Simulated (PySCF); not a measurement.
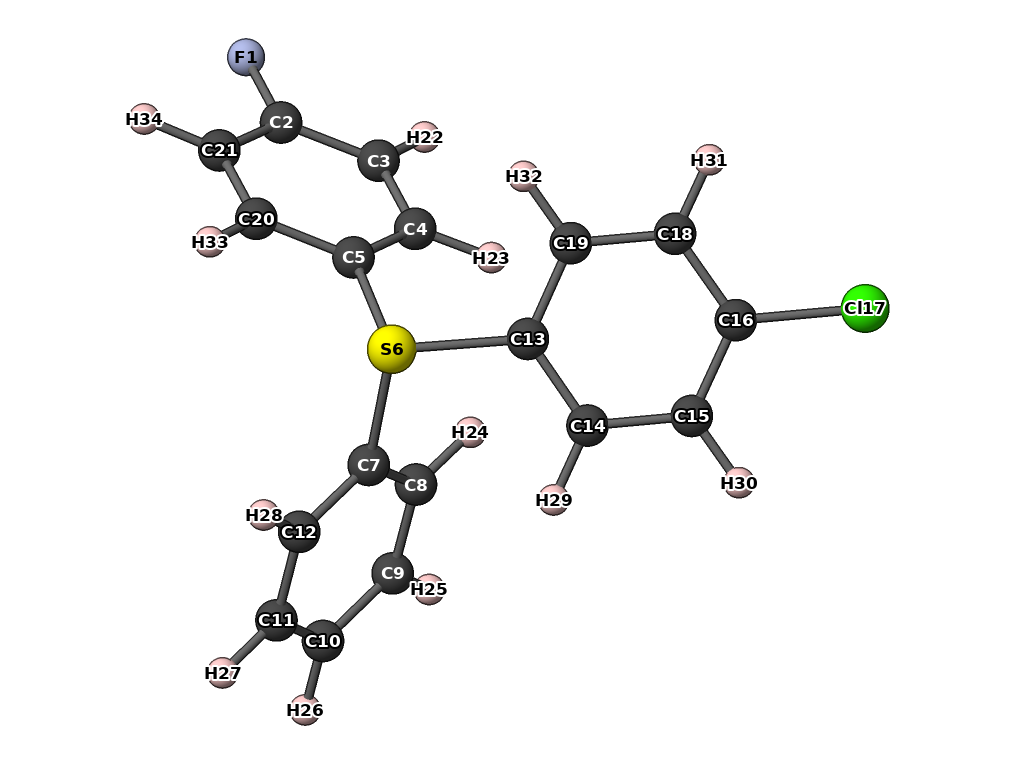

The questions are on isotropic NMR shieldings of the C atoms. Charge +1, singlet. The computed structure is the end point of a GFN2-xTB optimisation. No frequency run is at hand to confirm it as a minimum. Properties computed with GIAO B97-D/pcSseg-1 NMR shielding, non-relativistic, gas phase (PySCF 2.14.0).

Give the isotropic NMR shieldings of the C atoms atom by atom.

| atom | σ (ppm) |
| --- | --- |
| C2 | 9.2 |
| C3 | 59.7 |
| C4 | 55.1 |
| C5 | 51.5 |
| C7 | 47.4 |
| C8 | 54.4 |
| C9 | 47.4 |
| C10 | 44.5 |
| C11 | 49.1 |
| C12 | 50.5 |
| C13 | 56.3 |
| C14 | 52.4 |
| C15 | 48.6 |
| C16 | 28.4 |
| C18 | 48.9 |
| C19 | 52.8 |
| C20 | 49.0 |
| C21 | 60.7 |

The B97-D/pcSseg-1 NMR shielding run behind this (34 atoms in its input) took 46 s on one thread of Arm Neoverse V1, with a peak memory of 0.62 GiB. The host was shared with other jobs.
